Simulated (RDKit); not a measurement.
**Geometry relaxation, with input and output: C3H7B**

C3H7B, SMILES B1CCC1, computed with UFF (RDKit 2026.09.1).

The geometry comes from this level: GFN2-xTB.

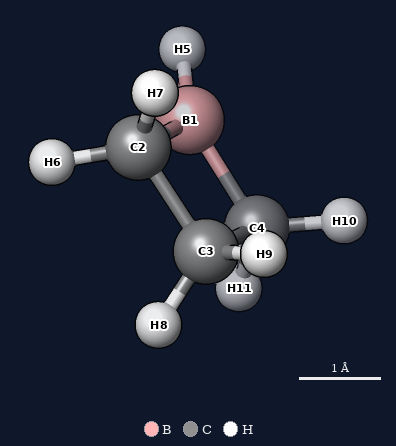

The starting structure (ball-and-stick view, seen at a tilt; atoms are numbered from 1 in the order of the input).

The input (ff.py)
```python
import json
import numpy as np
from rdkit import Chem
from rdkit.Chem import AllChem
from rdkit.Chem import rdDetermineBonds

mol = Chem.MolFromXYZFile("mol.xyz")
rdDetermineBonds.DetermineBonds(mol, charge=0)
print("perceived SMILES:", Chem.MolToSmiles(Chem.RemoveHs(mol)))
symbols = [a.GetSymbol() for a in mol.GetAtoms()]
start = mol.GetConformer().GetPositions().copy()

ff = AllChem.UFFGetMoleculeForceField(mol)
e0 = ff.CalcEnergy()
print(f"start   E = {e0:.5f} kcal/mol")
path, flag, n = [], 1, 0
while flag and n < 2000:
    flag = ff.Minimize(maxIts=20, forceTol=0.0001)
    n += 20
    path.append((n, ff.CalcEnergy(), mol.GetConformer().GetPositions().tolist()))
    print(f"{n:5d}   E = {path[-1][1]:.5f} kcal/mol")
print("converged" if flag == 0 else "iteration limit reached")
final = mol.GetConformer().GetPositions()
for a, p in zip(symbols, final):
    print(f"{a:<2} {p[0]:11.5f} {p[1]:11.5f} {p[2]:11.5f}")
print(f"energy gained {e0 - path[-1][1]:.4f} kcal/mol")
json.dump(dict(symbols=symbols, start=start.tolist(), start_energy=e0, energy=path[-1][1], final=final.tolist(), path=path, success=flag == 0), open("results.json", "w"))
```

File mol.xyz
```
11

B     -0.357280     0.623300    -1.000360
C      0.077290     1.018580     0.463570
C      0.284770    -0.480770     0.769470
C     -0.153470    -0.901040    -0.649970
H     -0.685880     1.214270    -1.950960
H     -0.678680     1.489440     1.092180
H      0.980500     1.618480     0.574470
H     -0.355900    -0.863960     1.562540
H      1.315910    -0.740730     1.004350
H      0.613250    -1.443090    -1.203750
H     -1.040490    -1.534480    -0.661530
```

Hardware: 1 thread of Arm Neoverse V1, 24 GiB of memory available, shared host.

Launch command:
```bash
python ff.py
```

The program's output
```
perceived SMILES: B1CCC1
start   E = 48.14387 kcal/mol
   20   E = 38.54336 kcal/mol
   40   E = 38.53047 kcal/mol
   60   E = 38.53030 kcal/mol
   80   E = 38.53030 kcal/mol
converged
B     -0.37889     0.64544    -1.03406
C      0.08754     0.95944     0.47323
C      0.29070    -0.49519     0.79336
C     -0.13252    -0.88279    -0.59601
H     -0.72939     1.24248    -1.99058
H     -0.72795     1.42100     1.07063
H      1.03376     1.54155     0.50036
H     -0.41310    -0.86323     1.57230
H      1.35556    -0.74220     0.99978
H      0.68800    -1.35297    -1.17963
H     -1.07369    -1.47353    -0.60936
energy gained 9.6136 kcal/mol
```

Trajectory as extended XYZ (Å, eV, eV/Å), 4 frames, from step=20 to step=80
```
11
Properties=species:S:1:pos:R:3 step=20 energy=1.67140
B    -0.3724    0.6470   -1.0381
C     0.0882    0.9603    0.4713
C     0.2902   -0.4936    0.7921
C    -0.1303   -0.8829   -0.5968
H    -0.7401    1.2418   -1.9900
H    -0.7282    1.4196    1.0703
H     1.0361    1.5410    0.5075
H    -0.4129   -0.8629    1.5696
H     1.3559   -0.7412    1.0011
H     0.6887   -1.3596   -1.1762
H    -1.0751   -1.4694   -0.6107
11
Properties=species:S:1:pos:R:3 step=40 energy=1.67084
B    -0.3784    0.6454   -1.0344
C     0.0876    0.9595    0.4730
C     0.2907   -0.4952    0.7933
C    -0.1325   -0.8828   -0.5961
H    -0.7299    1.2431   -1.9899
H    -0.7281    1.4210    1.0700
H     1.0338    1.5415    0.5009
H    -0.4132   -0.8629    1.5724
H     1.3553   -0.7422    0.9994
H     0.6880   -1.3534   -1.1795
H    -1.0734   -1.4740   -0.6090
11
Properties=species:S:1:pos:R:3 step=60 energy=1.67083
B    -0.3788    0.6455   -1.0341
C     0.0876    0.9595    0.4732
C     0.2907   -0.4952    0.7933
C    -0.1325   -0.8828   -0.5960
H    -0.7295    1.2424   -1.9906
H    -0.7279    1.4210    1.0706
H     1.0338    1.5415    0.5005
H    -0.4131   -0.8632    1.5723
H     1.3556   -0.7422    0.9998
H     0.6880   -1.3530   -1.1796
H    -1.0737   -1.4735   -0.6094
11
Properties=species:S:1:pos:R:3 step=80 energy=1.67083
B    -0.3789    0.6454   -1.0341
C     0.0875    0.9594    0.4732
C     0.2907   -0.4952    0.7934
C    -0.1325   -0.8828   -0.5960
H    -0.7294    1.2425   -1.9906
H    -0.7279    1.4210    1.0706
H     1.0338    1.5415    0.5004
H    -0.4131   -0.8632    1.5723
H     1.3556   -0.7422    0.9998
H     0.6880   -1.3530   -1.1796
H    -1.0737   -1.4735   -0.6094
```

Results in brief

```json
{"quantity": "outcome", "value": "converged"}
{"quantity": "total energy", "value": "0.061402 hartree"}
{"quantity": "peak memory", "value": "0.074 GiB"}
```

Time and hardware: the RDKit run behind this (11 atoms in its input) took 0.2 s of wall time on one thread of Arm Neoverse V1. The machine was shared with other jobs.
